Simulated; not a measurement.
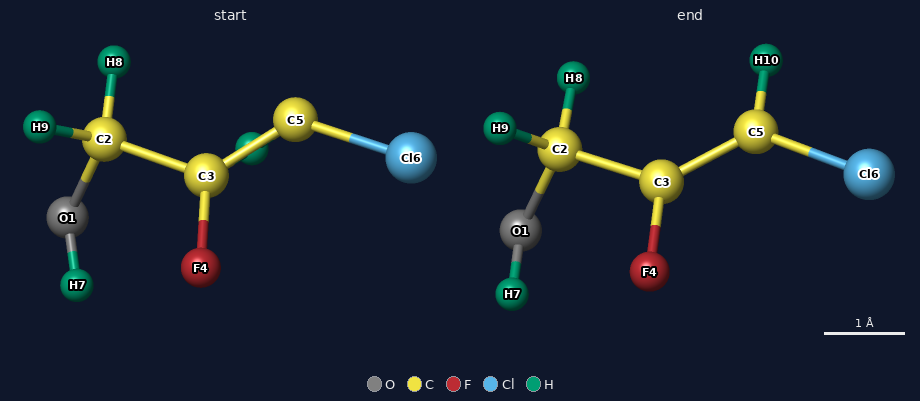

The structure of C$_{3}$H$_{4}$ClFO before (left) and after (right) a relaxation, at one scale.

The picture is a ball-and-stick view, seen at a tilt.

The run was meant to prepare an end point of a later path (hydrogen shift) calculation, from a guessed geometry; whether the relaxed structure still is that end point isn't judged here.

Computed with RKS PBE-D4/6-31G*.

Input
```yaml
crystal:
  periodic: [false, false, false]
  atoms:
    - { symbol: O, position_ang: [-0.6438, -1.8484, 0.5544] }
    - { symbol: C, position_ang: [0.1354, -0.6816, 0.7988] }
    - { symbol: C, position_ang: [0.17, 0.1931, -0.4283] }
    - { symbol: F, position_ang: [0.7475, -0.3539, -1.5601] }
    - { symbol: C, position_ang: [-0.1746, 1.4652, -0.4418] }
    - { symbol: Cl, position_ang: [-0.0994, 2.4878, -1.8146] }
    - { symbol: H, position_ang: [-0.4045, -2.156, -0.3225] }
    - { symbol: H, position_ang: [-0.2245, -0.1331, 1.6627] }
    - { symbol: H, position_ang: [1.1442, -1.0238, 1.095] }
    - { symbol: H, position_ang: [-0.80202, 0.6109, -0.16616] }
basis:
  gaussian: { orbitals: "6-31G*" }
hamiltonian:
  xc: pbe
  dispersion: d4
relax:
  f_tol: 0.02
  max_steps: 50
```

Run as
```bash
dft run input.yaml --threads 2 --pin off --max-ram 3072MiB --backend cpu --events-out ev --progress --plain --runs-dir out
```

Describe what moved and what it gained.

The energy falls by 408.1 kJ/mol in 16 geometry steps. Largest force component: 8.2 eV/Å at the start, 0.017 eV/Å at the end. H10 moves most after the best rigid fit: 1.31 Å. Largest moves by element: H 1.31 Å, Cl 0.21 Å, O 0.19 Å, C 0.18 Å, F 0.15 Å. Some distances before and after: C3–H10 1.090 → 2.123 Å, C3–F4 1.383 → 1.358 Å, C3–C5 1.318 → 1.341 Å, C5–Cl6 1.713 → 1.734 Å. Bonds break, among them: C3–H10 (1.09 → 2.12 Å). Among the angles between lasting bonds that change: C3–C5–H10 52.7° → 121.3°, Cl6–C5–H10 133.8° → 115.3°, O1–C2–H8 111.7° → 106.9°. The run took 40 s on 2 threads of Intel(R) Xeon(R) Platinum 8259CL CPU @ 2.50GHz (Skylake/Cascade Lake), on a shared host, peak memory 0.24 GiB.
